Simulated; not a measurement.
Run report: BSiNH$_{5}$Cl, molecular dynamics (part 1 of 5)

BSiNH$_{5}$Cl, computed with RKS PBE0/def2-SVP.

It belongs to a series of runs on one base structure; here: dynamics from the highest image of the converged band. Figures and captions count atoms from 1; the log counts them from 0 in places.

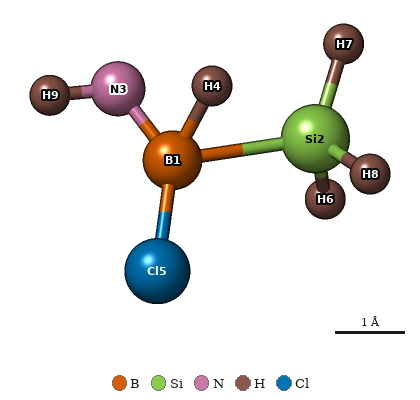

The structure as given in the input (ball-and-stick view, seen at a tilt; atoms are numbered from 1 in the order of the input). Bond lengths as drawn: B–Cl 1.78 Å, B–H 1.30 Å, B–N 1.36 Å, B–Si 2.15 Å, H–N 1.03 Å and H–Si 1.49 Å.

Summary

| quantity | value |
| --- | --- |
| outcome | finished |
| mean temperature over the second half | 1739 K |
| trajectory | 200 steps, 100 fs |
| ensemble | nve |
| temperature in the input | 300.0 K |
| time step | 0.5 fs |
| potential energy (last step) | −22630.5627 eV |
| mean-field energy (last step) | −22630.5627 eV |
| largest force (length of the vector) (last step) | 3.680 eV/Å |
| hardware | 2 threads of Intel Xeon (Sapphire Rapids), 16 GiB of memory available, shared host |
| wall time | 4.8 min (CPU time 9.2 min) |
| peak memory | 0.19 GiB |

Remarks

So short a trajectory is not equilibrated.

Input file
```yaml
crystal:
  periodic: [false, false, false]
  atoms:
    - { symbol: B, position_ang: [-0.268117, 0.852875, 0.072347] }
    - { symbol: Si, position_ang: [0.345194, -1.195299, 0.320638] }
    - { symbol: "N", position_ang: [-0.846983, 1.134878, -1.12191] }
    - { symbol: H, position_ang: [0.418024, 0.258378, -0.861305] }
    - { symbol: Cl, position_ang: [0.16266, 1.765191, 1.540898] }
    - { symbol: H, position_ang: [-0.70575, -1.623779, 1.290082] }
    - { symbol: H, position_ang: [0.294935, -2.060954, -0.893512] }
    - { symbol: H, position_ang: [1.693895, -1.248084, 0.949148] }
    - { symbol: H, position_ang: [-1.093959, 2.116794, -1.296386] }
basis:
  gaussian: { orbitals: def2-SVP }
hamiltonian:
  xc: pbe0
md:
  timestep: 0.5
  n_steps: 200
  ensemble: nve
  temperature: 300.0
  initial_velocities: maxwell_boltzmann
  seed: 9833
```

Launch command:
```bash
dft run input.yaml --threads 2 --pin off --max-ram 3072MiB --backend cpu --events-out ev --progress --plain --runs-dir out
```

What the program printed
```
Engine: dft, x86_64-unknown-linux-gnu
Functional definition: PBE0
  parameter a = 0.25
  parameter kappa = 0.804
  parameter beta = 0.06672455060314922
  exchange = (1 - a)*pbe_x(kappa = kappa, mu = beta*pi^2/3) + a*exact_x
  correlation = pbe_c(beta = beta)
947 factors; integrals over basis functions are off by at most 2.8e-4 eV
mean field evaluation 1: about -22622.2967 eV, gradient 5.3e1 eV
mean field evaluation 2: about -22598.6372 eV, gradient 1.0e2 eV
mean field evaluation 4: about -22628.6257 eV, gradient 6.6e0 eV
mean field evaluation 8: about -22628.7798 eV, gradient 4.9e-1 eV
mean field evaluation 16: about -22628.7804 eV, gradient 4.3e-5 eV
mean field -22628.78038502 eV, -831.5923408112 hartree, gradient 4.3e-5 eV, S^2 0.000000; 0 other end points of the search recorded, 0 dependent functions left out
the calculation of the forces begins
reference -22628.78041008 eV, -831.5923417322 hartree; 24, 24 occupied and 65, 65 virtual orbitals, 947 factors
md step     0: t =     0.00 fs  T =   300.0 K  F+E_penalty+E_count = -22628.78038502 eV  E_kin = 0.271446 eV  conserved = -22628.50893902 eV  (27 SCF iters)
these checks for a lower state are left out or cut short: starts, cluster_reference, orbital_swaps, neighbouring_geometries, increment
947 factors; integrals over basis functions are off by at most 2.7e-4 eV
mean field -22628.77668418 eV, -831.5922048078 hartree, gradient 1.1e-5 eV, S^2 0.000000; 0 other end points of the search recorded, 0 dependent functions left out
the calculation of the forces begins
reference -22628.77670925 eV, -831.5922057292 hartree; 24, 24 occupied and 65, 65 virtual orbitals, 947 factors
md step     1: t =     0.50 fs  T =   296.0 K  F+E_penalty+E_count = -22628.77668418 eV  E_kin = 0.267788 eV  conserved = -22628.50889593 eV  (32 SCF iters)
[... from here on the SCF iterations and repeated set-up lines of each step are left out, up to the last step ...]
md step     2: t =     1.00 fs  T =   284.6 K  F+E_penalty+E_count = -22628.76626604 eV  E_kin = 0.257477 eV  conserved = -22628.50878856 eV  (32 SCF iters)
md step     3: t =     1.50 fs  T =   267.7 K  F+E_penalty+E_count = -22628.75081561 eV  E_kin = 0.242180 eV  conserved = -22628.50863531 eV  (31 SCF iters)
md step     4: t =     2.00 fs  T =   247.9 K  F+E_penalty+E_count = -22628.73275333 eV  E_kin = 0.224294 eV  conserved = -22628.50845933 eV  (26 SCF iters)
md step     5: t =     2.50 fs  T =   228.3 K  F+E_penalty+E_count = -22628.71486577 eV  E_kin = 0.206581 eV  conserved = -22628.50828445 eV  (26 SCF iters)
md step     6: t =     3.00 fs  T =   212.0 K  F+E_penalty+E_count = -22628.69993097 eV  E_kin = 0.191801 eV  conserved = -22628.50813026 eV  (26 SCF iters)
md step     7: t =     3.50 fs  T =   201.6 K  F+E_penalty+E_count = -22628.69040249 eV  E_kin = 0.182392 eV  conserved = -22628.50801027 eV  (26 SCF iters)
md step     8: t =     4.00 fs  T =   199.2 K  F+E_penalty+E_count = -22628.68819623 eV  E_kin = 0.180268 eV  conserved = -22628.50792863 eV  (26 SCF iters)
md step     9: t =     4.50 fs  T =   206.4 K  F+E_penalty+E_count = -22628.69461744 eV  E_kin = 0.186737 eV  conserved = -22628.50788011 eV  (26 SCF iters)
md step    10: t =     5.00 fs  T =   223.9 K  F+E_penalty+E_count = -22628.71043702 eV  E_kin = 0.202586 eV  conserved = -22628.50785093 eV  (32 SCF iters)
md step    11: t =     5.50 fs  T =   252.3 K  F+E_penalty+E_count = -22628.73610861 eV  E_kin = 0.228289 eV  conserved = -22628.50781970 eV  (32 SCF iters)
md step    12: t =     6.00 fs  T =   292.2 K  F+E_penalty+E_count = -22628.77210611 eV  E_kin = 0.264346 eV  conserved = -22628.50776061 eV  (32 SCF iters)
md step    13: t =     6.50 fs  T =   344.5 K  F+E_penalty+E_count = -22628.81934465 eV  E_kin = 0.311700 eV  conserved = -22628.50764459 eV  (31 SCF iters)
md step    14: t =     7.00 fs  T =   411.4 K  F+E_penalty+E_count = -22628.87964577 eV  E_kin = 0.372199 eV  conserved = -22628.50744662 eV  (31 SCF iters)
md step    15: t =     7.50 fs  T =   496.2 K  F+E_penalty+E_count = -22628.95615855 eV  E_kin = 0.448998 eV  conserved = -22628.50716042 eV  (31 SCF iters)
md step    16: t =     8.00 fs  T =   604.2 K  F+E_penalty+E_count = -22629.05354306 eV  E_kin = 0.546722 eV  conserved = -22628.50682099 eV  (31 SCF iters)
md step    17: t =     8.50 fs  T =   741.6 K  F+E_penalty+E_count = -22629.17754695 eV  E_kin = 0.670991 eV  conserved = -22628.50655594 eV  (31 SCF iters)
md step    18: t =     9.00 fs  T =   913.6 K  F+E_penalty+E_count = -22629.33329127 eV  E_kin = 0.826640 eV  conserved = -22628.50665095 eV  (27 SCF iters)
md step    19: t =     9.50 fs  T =  1120.5 K  F+E_penalty+E_count = -22629.52140090 eV  E_kin = 1.013825 eV  conserved = -22628.50757566 eV  (29 SCF iters)
md step    20: t =    10.00 fs  T =  1350.5 K  F+E_penalty+E_count = -22629.73179357 eV  E_kin = 1.222002 eV  conserved = -22628.50979147 eV  (29 SCF iters)
md step    21: t =    10.50 fs  T =  1575.0 K  F+E_penalty+E_count = -22629.93815920 eV  E_kin = 1.425111 eV  conserved = -22628.51304803 eV  (29 SCF iters)
md step    22: t =    11.00 fs  T =  1754.8 K  F+E_penalty+E_count = -22630.10306561 eV  E_kin = 1.587813 eV  conserved = -22628.51525261 eV  (29 SCF iters)
md step    23: t =    11.50 fs  T =  1872.5 K  F+E_penalty+E_count = -22630.20726254 eV  E_kin = 1.694316 eV  conserved = -22628.51294692 eV  (29 SCF iters)
md step    24: t =    12.00 fs  T =  1972.4 K  F+E_penalty+E_count = -22630.29130919 eV  E_kin = 1.784627 eV  conserved = -22628.50668183 eV  (29 SCF iters)
md step    25: t =    12.50 fs  T =  2137.4 K  F+E_penalty+E_count = -22630.43897232 eV  E_kin = 1.933966 eV  conserved = -22628.50500665 eV  (29 SCF iters)
md step    26: t =    13.00 fs  T =  2382.6 K  F+E_penalty+E_count = -22630.66821248 eV  E_kin = 2.155795 eV  conserved = -22628.51241722 eV  (29 SCF iters)
md step    27: t =    13.50 fs  T =  2608.5 K  F+E_penalty+E_count = -22630.88067894 eV  E_kin = 2.360224 eV  conserved = -22628.52045506 eV  (29 SCF iters)
md step    28: t =    14.00 fs  T =  2701.8 K  F+E_penalty+E_count = -22630.96662399 eV  E_kin = 2.444603 eV  conserved = -22628.52202127 eV  (30 SCF iters)
md step    29: t =    14.50 fs  T =  2631.4 K  F+E_penalty+E_count = -22630.89963844 eV  E_kin = 2.380899 eV  conserved = -22628.51873944 eV  (29 SCF iters)
md step    30: t =    15.00 fs  T =  2439.8 K  F+E_penalty+E_count = -22630.72204990 eV  E_kin = 2.207570 eV  conserved = -22628.51447972 eV  (30 SCF iters)
md step    31: t =    15.50 fs  T =  2190.9 K  F+E_penalty+E_count = -22630.49357309 eV  E_kin = 1.982402 eV  conserved = -22628.51117117 eV  (30 SCF iters)
md step    32: t =    16.00 fs  T =  1937.9 K  F+E_penalty+E_count = -22630.26250786 eV  E_kin = 1.753436 eV  conserved = -22628.50907225 eV  (31 SCF iters)
md step    33: t =    16.50 fs  T =  1715.9 K  F+E_penalty+E_count = -22630.06039544 eV  E_kin = 1.552536 eV  conserved = -22628.50785967 eV  (31 SCF iters)
md step    34: t =    17.00 fs  T =  1545.9 K  F+E_penalty+E_count = -22629.90593543 eV  E_kin = 1.398759 eV  conserved = -22628.50717658 eV  (31 SCF iters)
md step    35: t =    17.50 fs  T =  1440.2 K  F+E_penalty+E_count = -22629.80993779 eV  E_kin = 1.303153 eV  conserved = -22628.50678506 eV  (31 SCF iters)
md step    36: t =    18.00 fs  T =  1406.0 K  F+E_penalty+E_count = -22629.77875828 eV  E_kin = 1.272191 eV  conserved = -22628.50656689 eV  (31 SCF iters)
md step    37: t =    18.50 fs  T =  1447.3 K  F+E_penalty+E_count = -22629.81601704 eV  E_kin = 1.309516 eV  conserved = -22628.50650091 eV  (27 SCF iters)
md step    38: t =    19.00 fs  T =  1565.2 K  F+E_penalty+E_count = -22629.92287339 eV  E_kin = 1.416216 eV  conserved = -22628.50665722 eV  (31 SCF iters)
md step    39: t =    19.50 fs  T =  1756.9 K  F+E_penalty+E_count = -22630.09692932 eV  E_kin = 1.589710 eV  conserved = -22628.50721928 eV  (31 SCF iters)
md step    40: t =    20.00 fs  T =  2012.5 K  F+E_penalty+E_count = -22630.32947411 eV  E_kin = 1.820952 eV  conserved = -22628.50852180 eV  (31 SCF iters)
md step    41: t =    20.50 fs  T =  2309.3 K  F+E_penalty+E_count = -22630.60056982 eV  E_kin = 2.089502 eV  conserved = -22628.51106779 eV  (31 SCF iters)
md step    42: t =    21.00 fs  T =  2604.6 K  F+E_penalty+E_count = -22630.87205327 eV  E_kin = 2.356717 eV  conserved = -22628.51533611 eV  (30 SCF iters)
md step    43: t =    21.50 fs  T =  2830.4 K  F+E_penalty+E_count = -22631.08196132 eV  E_kin = 2.561031 eV  conserved = -22628.52093048 eV  (30 SCF iters)
md step    44: t =    22.00 fs  T =  2905.7 K  F+E_penalty+E_count = -22631.15370850 eV  E_kin = 2.629114 eV  conserved = -22628.52459426 eV  (29 SCF iters)
md step    45: t =    22.50 fs  T =  2792.8 K  F+E_penalty+E_count = -22631.04638211 eV  E_kin = 2.526945 eV  conserved = -22628.51943738 eV  (28 SCF iters)
md step    46: t =    23.00 fs  T =  2587.4 K  F+E_penalty+E_count = -22630.84510579 eV  E_kin = 2.341141 eV  conserved = -22628.50396515 eV  (29 SCF iters)
md step    47: t =    23.50 fs  T =  2503.6 K  F+E_penalty+E_count = -22630.76077202 eV  E_kin = 2.265316 eV  conserved = -22628.49545591 eV  (28 SCF iters)
md step    48: t =    24.00 fs  T =  2647.3 K  F+E_penalty+E_count = -22630.90222068 eV  E_kin = 2.395292 eV  conserved = -22628.50692914 eV  (28 SCF iters)
md step    49: t =    24.50 fs  T =  2873.3 K  F+E_penalty+E_count = -22631.12120764 eV  E_kin = 2.599795 eV  conserved = -22628.52141288 eV  (29 SCF iters)
md step    50: t =    25.00 fs  T =  2975.1 K  F+E_penalty+E_count = -22631.21650942 eV  E_kin = 2.691952 eV  conserved = -22628.52455712 eV  (29 SCF iters)
md step    51: t =    25.50 fs  T =  2884.4 K  F+E_penalty+E_count = -22631.12992810 eV  E_kin = 2.609877 eV  conserved = -22628.52005138 eV  (28 SCF iters)
md step    52: t =    26.00 fs  T =  2653.5 K  F+E_penalty+E_count = -22630.91542519 eV  E_kin = 2.400939 eV  conserved = -22628.51448613 eV  (28 SCF iters)
md step    53: t =    26.50 fs  T =  2364.5 K  F+E_penalty+E_count = -22630.64997903 eV  E_kin = 2.139472 eV  conserved = -22628.51050708 eV  (28 SCF iters)
md step    54: t =    27.00 fs  T =  2081.4 K  F+E_penalty+E_count = -22630.39154199 eV  E_kin = 1.883285 eV  conserved = -22628.50825704 eV  (29 SCF iters)
md step    55: t =    27.50 fs  T =  1842.0 K  F+E_penalty+E_count = -22630.17388219 eV  E_kin = 1.666677 eV  conserved = -22628.50720491 eV  (30 SCF iters)
md step    56: t =    28.00 fs  T =  1664.8 K  F+E_penalty+E_count = -22630.01315824 eV  E_kin = 1.506312 eV  conserved = -22628.50684620 eV  (25 SCF iters)
md step    57: t =    28.50 fs  T =  1556.3 K  F+E_penalty+E_count = -22629.91503062 eV  E_kin = 1.408186 eV  conserved = -22628.50684493 eV  (31 SCF iters)
md step    58: t =    29.00 fs  T =  1517.0 K  F+E_penalty+E_count = -22629.87961257 eV  E_kin = 1.372594 eV  conserved = -22628.50701846 eV  (30 SCF iters)
md step    59: t =    29.50 fs  T =  1543.9 K  F+E_penalty+E_count = -22629.90421989 eV  E_kin = 1.396909 eV  conserved = -22628.50731133 eV  (31 SCF iters)
md step    60: t =    30.00 fs  T =  1631.7 K  F+E_penalty+E_count = -22629.98422697 eV  E_kin = 1.476435 eV  conserved = -22628.50779170 eV  (31 SCF iters)
md step    61: t =    30.50 fs  T =  1772.1 K  F+E_penalty+E_count = -22630.11209338 eV  E_kin = 1.603429 eV  conserved = -22628.50866418 eV  (31 SCF iters)
md step    62: t =    31.00 fs  T =  1949.6 K  F+E_penalty+E_count = -22630.27436795 eV  E_kin = 1.764069 eV  conserved = -22628.51029934 eV  (31 SCF iters)
md step    63: t =    31.50 fs  T =  2136.6 K  F+E_penalty+E_count = -22630.44643969 eV  E_kin = 1.933238 eV  conserved = -22628.51320172 eV  (30 SCF iters)
md step    64: t =    32.00 fs  T =  2285.7 K  F+E_penalty+E_count = -22630.58587696 eV  E_kin = 2.068145 eV  conserved = -22628.51773190 eV  (30 SCF iters)
md step    65: t =    32.50 fs  T =  2327.6 K  F+E_penalty+E_count = -22630.62924711 eV  E_kin = 2.106098 eV  conserved = -22628.52314947 eV  (29 SCF iters)
md step    66: t =    33.00 fs  T =  2189.9 K  F+E_penalty+E_count = -22630.50722400 eV  E_kin = 1.981476 eV  conserved = -22628.52574817 eV  (29 SCF iters)
md step    67: t =    33.50 fs  T =  1860.1 K  F+E_penalty+E_count = -22630.20196158 eV  E_kin = 1.683021 eV  conserved = -22628.51894042 eV  (29 SCF iters)
md step    68: t =    34.00 fs  T =  1470.0 K  F+E_penalty+E_count = -22629.83302146 eV  E_kin = 1.330108 eV  conserved = -22628.50291390 eV  (29 SCF iters)
md step    69: t =    34.50 fs  T =  1258.6 K  F+E_penalty+E_count = -22629.63362225 eV  E_kin = 1.138796 eV  conserved = -22628.49482663 eV  (29 SCF iters)
md step    70: t =    35.00 fs  T =  1339.3 K  F+E_penalty+E_count = -22629.71684414 eV  E_kin = 1.211864 eV  conserved = -22628.50498034 eV  (29 SCF iters)
md step    71: t =    35.50 fs  T =  1575.6 K  F+E_penalty+E_count = -22629.94347040 eV  E_kin = 1.425650 eV  conserved = -22628.51782066 eV  (29 SCF iters)
md step    72: t =    36.00 fs  T =  1762.7 K  F+E_penalty+E_count = -22630.11632946 eV  E_kin = 1.594960 eV  conserved = -22628.52136960 eV  (29 SCF iters)
md step    73: t =    36.50 fs  T =  1810.8 K  F+E_penalty+E_count = -22630.15695716 eV  E_kin = 1.638444 eV  conserved = -22628.51851280 eV  (27 SCF iters)
md step    74: t =    37.00 fs  T =  1737.5 K  F+E_penalty+E_count = -22630.08658285 eV  E_kin = 1.572106 eV  conserved = -22628.51447711 eV  (31 SCF iters)
md step    75: t =    37.50 fs  T =  1595.0 K  F+E_penalty+E_count = -22629.95462494 eV  E_kin = 1.443204 eV  conserved = -22628.51142130 eV  (30 SCF iters)
md step    76: t =    38.00 fs  T =  1429.2 K  F+E_penalty+E_count = -22629.80268109 eV  E_kin = 1.293155 eV  conserved = -22628.50952599 eV  (31 SCF iters)
md step    77: t =    38.50 fs  T =  1270.6 K  F+E_penalty+E_count = -22629.65806253 eV  E_kin = 1.149639 eV  conserved = -22628.50842344 eV  (31 SCF iters)
md step    78: t =    39.00 fs  T =  1137.9 K  F+E_penalty+E_count = -22629.53738170 eV  E_kin = 1.029623 eV  conserved = -22628.50775840 eV  (31 SCF iters)
md step    79: t =    39.50 fs  T =  1043.1 K  F+E_penalty+E_count = -22629.45108586 eV  E_kin = 0.943783 eV  conserved = -22628.50730249 eV  (31 SCF iters)
md step    80: t =    40.00 fs  T =   994.3 K  F+E_penalty+E_count = -22629.40657348 eV  E_kin = 0.899634 eV  conserved = -22628.50693989 eV  (31 SCF iters)
md step    81: t =    40.50 fs  T =   998.1 K  F+E_penalty+E_count = -22629.40977592 eV  E_kin = 0.903130 eV  conserved = -22628.50664568 eV  (31 SCF iters)
md step    82: t =    41.00 fs  T =  1059.9 K  F+E_penalty+E_count = -22629.46545386 eV  E_kin = 0.958978 eV  conserved = -22628.50647552 eV  (31 SCF iters)
md step    83: t =    41.50 fs  T =  1182.2 K  F+E_penalty+E_count = -22629.57629876 eV  E_kin = 1.069710 eV  conserved = -22628.50658827 eV  (30 SCF iters)
md step    84: t =    42.00 fs  T =  1363.0 K  F+E_penalty+E_count = -22629.74054696 eV  E_kin = 1.233246 eV  conserved = -22628.50730088 eV  (31 SCF iters)
md step    85: t =    42.50 fs  T =  1589.5 K  F+E_penalty+E_count = -22629.94739549 eV  E_kin = 1.438229 eV  conserved = -22628.50916668 eV  (30 SCF iters)
md step    86: t =    43.00 fs  T =  1830.7 K  F+E_penalty+E_count = -22630.16939831 eV  E_kin = 1.656437 eV  conserved = -22628.51296085 eV  (31 SCF iters)
md step    87: t =    43.50 fs  T =  2026.7 K  F+E_penalty+E_count = -22630.35293675 eV  E_kin = 1.833801 eV  conserved = -22628.51913557 eV  (30 SCF iters)
md step    88: t =    44.00 fs  T =  2089.7 K  F+E_penalty+E_count = -22630.41658435 eV  E_kin = 1.890846 eV  conserved = -22628.52573804 eV  (30 SCF iters)
md step    89: t =    44.50 fs  T =  1948.4 K  F+E_penalty+E_count = -22630.28808368 eV  E_kin = 1.762920 eV  conserved = -22628.52516397 eV  (30 SCF iters)
md step    90: t =    45.00 fs  T =  1663.3 K  F+E_penalty+E_count = -22630.01419016 eV  E_kin = 1.504950 eV  conserved = -22628.50923992 eV  (30 SCF iters)
md step    91: t =    45.50 fs  T =  1493.2 K  F+E_penalty+E_count = -22629.84372377 eV  E_kin = 1.351081 eV  conserved = -22628.49264276 eV  (27 SCF iters)
md step    92: t =    46.00 fs  T =  1656.0 K  F+E_penalty+E_count = -22630.00113596 eV  E_kin = 1.498417 eV  conserved = -22628.50271907 eV  (31 SCF iters)
md step    93: t =    46.50 fs  T =  2018.4 K  F+E_penalty+E_count = -22630.35033963 eV  E_kin = 1.826271 eV  conserved = -22628.52406900 eV  (29 SCF iters)
md step    94: t =    47.00 fs  T =  2269.8 K  F+E_penalty+E_count = -22630.58423288 eV  E_kin = 2.053716 eV  conserved = -22628.53051659 eV  (30 SCF iters)
md step    95: t =    47.50 fs  T =  2268.3 K  F+E_penalty+E_count = -22630.57714380 eV  E_kin = 2.052362 eV  conserved = -22628.52478199 eV  (29 SCF iters)
md step    96: t =    48.00 fs  T =  2064.1 K  F+E_penalty+E_count = -22630.38476893 eV  E_kin = 1.867648 eV  conserved = -22628.51712057 eV  (31 SCF iters)
md step    97: t =    48.50 fs  T =  1763.8 K  F+E_penalty+E_count = -22630.10759325 eV  E_kin = 1.595930 eV  conserved = -22628.51166364 eV  (30 SCF iters)
md step    98: t =    49.00 fs  T =  1452.9 K  F+E_penalty+E_count = -22629.82311150 eV  E_kin = 1.314619 eV  conserved = -22628.50849233 eV  (31 SCF iters)
md step    99: t =    49.50 fs  T =  1184.3 K  F+E_penalty+E_count = -22629.57832899 eV  E_kin = 1.071561 eV  conserved = -22628.50676751 eV  (30 SCF iters)
md step   100: t =    50.00 fs  T =   987.8 K  F+E_penalty+E_count = -22629.39959699 eV  E_kin = 0.893765 eV  conserved = -22628.50583206 eV  (31 SCF iters)
md step   101: t =    50.50 fs  T =   880.0 K  F+E_penalty+E_count = -22629.30156738 eV  E_kin = 0.796233 eV  conserved = -22628.50533488 eV  (31 SCF iters)
md step   102: t =    51.00 fs  T =   869.8 K  F+E_penalty+E_count = -22629.29217544 eV  E_kin = 0.787041 eV  conserved = -22628.50513419 eV  (31 SCF iters)
md step   103: t =    51.50 fs  T =   960.9 K  F+E_penalty+E_count = -22629.37463363 eV  E_kin = 0.869410 eV  conserved = -22628.50522347 eV  (31 SCF iters)
md step   104: t =    52.00 fs  T =  1151.3 K  F+E_penalty+E_count = -22629.54743685 eV  E_kin = 1.041715 eV  conserved = -22628.50572139 eV  (31 SCF iters)
md step   105: t =    52.50 fs  T =  1431.9 K  F+E_penalty+E_count = -22629.80255072 eV  E_kin = 1.295634 eV  conserved = -22628.50691666 eV  (30 SCF iters)
md step   106: t =    53.00 fs  T =  1781.4 K  F+E_penalty+E_count = -22630.12117234 eV  E_kin = 1.611807 eV  conserved = -22628.50936520 eV  (31 SCF iters)
md step   107: t =    53.50 fs  T =  2157.3 K  F+E_penalty+E_count = -22630.46594766 eV  E_kin = 1.952009 eV  conserved = -22628.51393859 eV  (30 SCF iters)
md step   108: t =    54.00 fs  T =  2484.9 K  F+E_penalty+E_count = -22630.76976731 eV  E_kin = 2.248355 eV  conserved = -22628.52141260 eV  (30 SCF iters)
md step   109: t =    54.50 fs  T =  2651.5 K  F+E_penalty+E_count = -22630.92946491 eV  E_kin = 2.399167 eV  conserved = -22628.53029763 eV  (26 SCF iters)
```
